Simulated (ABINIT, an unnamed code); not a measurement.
# CdF2 (Fm-3m): G0W0 with ABINIT, start to end, part 3 of 3

Aim: the G0W0 gap of CdF2 (Fm-3m) on PBE, step by step.

ABINIT 10.8.3; PBE and many-body steps on it, plane waves. Known limits of the many-body steps: not at the basis limit; d shell near the gap, gap tends to lie low; no spin-orbit coupling; coarse k mesh.

So far. Step 4 (Empty states on the mesh, 4×4×4 mesh, 141 bands): On this mesh the gap is 3.124 eV. Step 5 (Screening, 4×4×4 mesh, 133 bands, screening to 217.7 eV): Local fields lower ε∞ by 6 %. On a Γ-centred mesh this coarse the value itself is usually too large, while a short band sum pulls it down.

### Step 6. Self-energy, 4×4×4 mesh, 133 bands, screening to 217.7 eV

The self-energy is evaluated for the states that the input lists, and the levels follow from it, in one-shot runs by the linearised quasiparticle equation.

This step: G0W0 on PBE, plane waves, norm-conserving pseudopotentials.

run.abi reads:

```
acell 3*1.0 Angstrom
rprim 
  0.000000000000 2.694000000000 2.694000000000
  2.694000000000 -0.000000000000 2.694000000000
  2.694000000000 2.694000000000 -0.000000000000
ntypat 2
znucl 48 9
natom 3
typat 1 2 2
xred 
  0.000000000000 0.000000000000 0.000000000000
  0.250000000000 0.250000000000 0.250000000000
  0.750000000000 0.750000000000 0.750000000000
pp_dirpath "pseudos"
pseudos "Cd.upf, F.upf"
ecut 47
ngkpt 4 4 4
nshiftk 1
shiftk 0 0 0
kptopt 1
chksymbreak 0
istwfk *1
occopt 1
irdwfk 1
optdriver 4
nband 133
gwcalctyp 0
ecutsigx 47
symsigma 1
nkptgw 2
kptgw 
  -0.2500000000 0.5000000000 0.2500000000
  0.0000000000 0.0000000000 0.0000000000
bdgw 
  16 19
  15 21
ecuteps 8
irdscr 1
ppmodel 1
indata_prefix "in"
outdata_prefix "out"
tmpdata_prefix "tmp"
```

Launch:

```
$ OMP_NUM_THREADS=1 mpirun -n 4 abinit run.abi > log
```

Numbers of over 12 decimals in the logs are rounded to 6 here.

The log of the run:

```text
.Version 10.8.3 of ABINIT. v10.8.2 released Aug 2026.

 Symmetries : space group Fm -3 m (#225); Bravais cF (face-center cubic)
[... echo of the input left out ...]
== DATASET  1 ==================================================================
-   mpi_nproc: 4, omp_nthreads: 1 (-1 if OMP is not activated)

--- !DatasetInfo
iteration_state: {dtset: 1, }
dimensions: {natom: 3, nkpt: 8, mband: 133, nsppol: 1, nspinor: 1, nspden: 1, mpw: 4092, }
cutoff_energies: {ecut:  47.0, pawecutdg:  -1.0, }
electrons: {nelect:   3.40000000E+01, charge:   0.00000000E+00, occopt:   1.00000000E+00, tsmear:   1.00000000E-02, }

 SIGMA: Calculation of the GW corrections

 Based on a program developped by R.W. Godby, V. Olevano, G. Onida, and L. Reining.
 Incorporated in ABINIT by V. Olevano, G.-M. Rignanese, and M. Torrent.
.Using double precision arithmetic ; gwpc =  8

[... cell and pseudopotentials left out ...]
--------------------------------------------------------------------------------

 ==== K-mesh for the wavefunctions ====
 Number of points in the irreducible wedge :     8
[... list of points left out ...]
 Together with 48 symmetry operations and time-reversal symmetry
 yields    64 points in the full Brillouin Zone.

 ==== Q-mesh for screening function ====
 Number of points in the irreducible wedge :     8
[... list of points left out ...]
 Together with 48 symmetry operations and time-reversal symmetry
 yields    64 points in the full Brillouin Zone.

 vcoul_init : cutoff-mode = AUXILIARY_FUNCTION
 q-points for optical limit:   1
     1)      0.000010    0.000020    0.000030
 setmesh: FFT mesh size selected  =    45x   45x   45
          total number of points  =        91125

 Number of electrons calculated from density =   34.0000; Expected =   34.0000
 average of density, n =  0.128843
 r_s =    1.2282
 omega_plasma =   34.6246 [eV]

 === KS Band Gaps ===
  >>>> For spin  1
   Minimum direct gap =   3.6194 [eV], located at k-point      :   0.0000  0.0000  0.0000
   Fundamental gap    =   3.1240 [eV], Top of valence bands at :  -0.2500  0.5000  0.2500
                                       Bottom of conduction at :   0.0000  0.0000  0.0000
 SIGMA fundamental parameters:
 PLASMON POLE MODEL  1
 number of plane-waves for SigmaX                 4015
 number of plane-waves for SigmaC and W            283
 number of plane-waves for wavefunctions          4015
 number of bands                                   133
 number of independent spin polarizations            1
 number of spinorial components                      1
 number of k-points in IBZ                           8
 number of q-points in IBZ                           8
 number of symmetry operations                      48
 number of k-points in BZ                           64
 number of q-points in BZ                           64
 number of frequencies for dSigma/dE                 9
 frequency step for dSigma/dE [eV]                0.25
 number of omega for Sigma on real axis              0
 max omega for Sigma on real axis  [eV]           0.00
 zcut for avoiding poles [eV]                     0.10

 EPSILON^-1 parameters (SCR file):
 dimension of the eps^-1 matrix on file            283
 dimension of the eps^-1 matrix used               283
 number of plane-waves for wavefunctions          4015
 number of bands                                   133
 number of q-points in IBZ                           8
 number of frequencies                               2
 number of real frequencies                          1
 number of imag frequencies                          1

 matrix elements of self-energy operator (all in [eV])

 Perturbative Calculation

--- !SelfEnergy_ee
iteration_state: {dtset: 1, }
kpoint     : [  -0.250,    0.500,    0.250, ]
spin       : 1
KS_gap     :    8.101
QP_gap     :   11.351
Delta_QP_KS:    3.250
data: !SigmaeeData |
     Band     E0 <VxcDFT>   SigX SigC(E0)      Z dSigC/dE  Sig(E)    E-E0       E
       16   2.536 -23.138 -30.563   5.700   0.793  -0.262 -24.505  -1.367   1.169
       17   3.135 -24.392 -31.575   5.514   0.803  -0.246 -25.731  -1.339   1.796
       18  11.236 -16.752 -10.745  -3.771   0.855  -0.170 -14.841   1.911  13.147
       19  14.664 -10.958  -6.360  -3.502   0.871  -0.148 -10.004   0.954  15.618

--- !SelfEnergy_ee
iteration_state: {dtset: 1, }
kpoint     : [   0.000,    0.000,    0.000, ]
spin       : 1
KS_gap     :    3.619
QP_gap     :    6.112
Delta_QP_KS:    2.492
data: !SigmaeeData |
     Band     E0 <VxcDFT>   SigX SigC(E0)      Z dSigC/dE  Sig(E)    E-E0       E
       15   2.640 -24.993 -32.322   5.358   0.816  -0.226 -26.600  -1.607   1.032
       16   2.640 -24.993 -32.322   5.358   0.816  -0.226 -26.600  -1.607   1.032
       17   2.640 -24.993 -32.322   5.358   0.816  -0.226 -26.600  -1.607   1.032
       18   6.259 -12.403  -7.938  -3.453   0.874  -0.144 -11.518   0.885   7.144
       19  15.876 -10.202  -4.669  -4.280   0.876  -0.142  -9.105   1.097  16.973
       20  15.876 -10.202  -4.669  -4.280   0.876  -0.142  -9.105   1.097  16.973
       21  15.876 -10.202  -4.669  -4.280   0.876  -0.142  -9.105   1.097  16.973

== END DATASET(S) ==============================================================
================================================================================

 -outvars: echo values of variables after computation  --------
           etotal      0.0000000000E+00
            nband         133
             nkpt           8
          spgroup         225
 [... the other variables as echoed above ...]

 Calculation completed.
```

This step gave:

* G0W0 gap on the points computed: 5.348 eV
* starting gap on the mesh: 3.124 eV
* k of the valence top: -0.25, 0.5, 0.25
* k of the conduction bottom: 0, 0, 0
* Z at the valence top: 0.803
* Z at the conduction bottom: 0.874
* least direct G0W0 gap on the computed points: 6.112 eV

The gap on the mesh goes from 3.12 eV to 5.35 eV, a correction of +2.22 eV.

Limits: finite bands, cutoff and mesh; d shell near the gap, gap tends to lie low; no spin-orbit coupling; coarse k mesh. v1 is the top filled band, c1 the lowest empty one. Levels before and after the correction, in eV, zero at the valence-band top of each column:

```csv
,conduction bottom,valence top
Kohn-Sham,3.12,0.00
G0W0,5.35,0.00
```

```csv
,level,energy (eV)
Kohn-Sham,(-0.25 0.5 0.25) v2,-0.599
Kohn-Sham,(-0.25 0.5 0.25) v1,0.000
Kohn-Sham,(-0.25 0.5 0.25) c1,8.101
Kohn-Sham,(-0.25 0.5 0.25) c2,11.529
Kohn-Sham,Γ v3-v1,-0.495
Kohn-Sham,Γ c1,3.124
Kohn-Sham,Γ c2-c4,12.741
G0W0,(-0.25 0.5 0.25) v2,-0.627
G0W0,(-0.25 0.5 0.25) v1,0.000
G0W0,(-0.25 0.5 0.25) c1,11.351
G0W0,(-0.25 0.5 0.25) c2,13.822
G0W0,Γ v3-v1,-0.764
G0W0,Γ c1,5.348
G0W0,Γ c2-c4,15.177
```

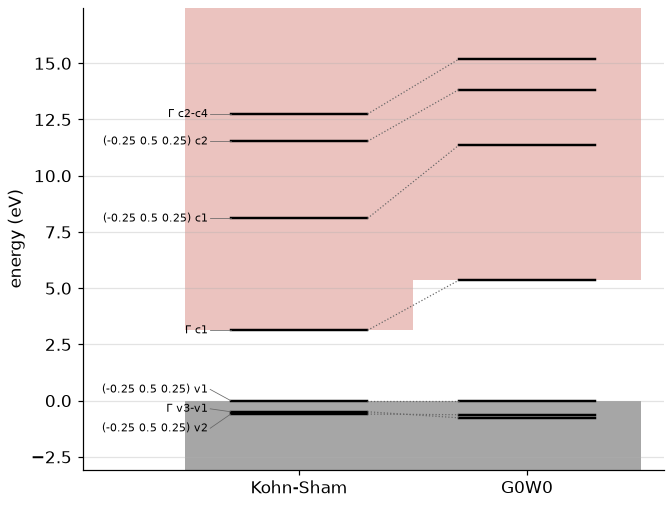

Levels before and after the correction. Shaded: valence and conduction bands.

### Step 8. What came out

| Quantity | Value |
| --- | --- |
| PBE gap | 3.12 eV, indirect |
| G0W0 gap on the mesh | 5.35 eV |
| GW settings | 4×4×4 mesh, 133 bands, screening to 217.7 eV, Godby-Needs plasmon pole |
| known limits | not at the basis limit; d shell near the gap, gap tends to lie low; no spin-orbit coupling; coarse k mesh |

In words: G0W0 moves the gap on the mesh from 3.12 eV to 5.35 eV (+2.22 eV), with Z of 0.80 and 0.87 at the edges. Local fields lower the RPA ε∞ on this mesh from 2.92 to 2.74; a Γ-centred mesh this coarse tends to raise both, most where the direct gap is narrow, while a short band sum lowers them. Only 2 of the mesh's irreducible points were corrected, so a valley elsewhere could overtake. The dearest step here is «empty states on the mesh». Bands and cutoff are finite, so the gap is not at the basis limit. The miss can reach some tenths of an eV and take either sign; the mesh is an error of its own. In the G0W0 run levels were corrected at 2 k points alone, so a gap called «on the mesh» is the least over those, and an edge elsewhere would be missed. The 4×4×4 mesh is coarse for this cell, which bears on the long-range parts of exchange and screening. A d shell, filled or nearly so, lies near the gap. One-shot GW converges very slowly in bands there, not always from below, and on a semilocal start the gap tends to come out low; starts rich in exact exchange can overshoot instead. The many-body steps are scalar-relativistic: spin-orbit coupling is not in them.

[Paths, hosts, dates, memory and timing lines, banners, echoed tables and standing remarks are left out of the program output.]

[Logs are printed without paths, hosts, clocks, repeated set-up lines and the standing remarks that a program may print on its own settings, such as how far it seeks lower states.]

[Runs of the session that timed out or met a known fault of the program may be left out.]

[Hosts, paths, dates, database ids (printed as entryN), source tags and the programs' standing remarks are cut or masked in the printed files.]

[G0W0 gaps are taken among the corrected bands and points alone; a level outside them can change the order at an edge.]

[Where the unnamed code stands beside ABINIT at settings called matched, ABINIT's density can come from a denser mesh and the files from another edition; pairs whose starting gaps differed by over 0.03 eV were left out, so agreement reads better than it is.]
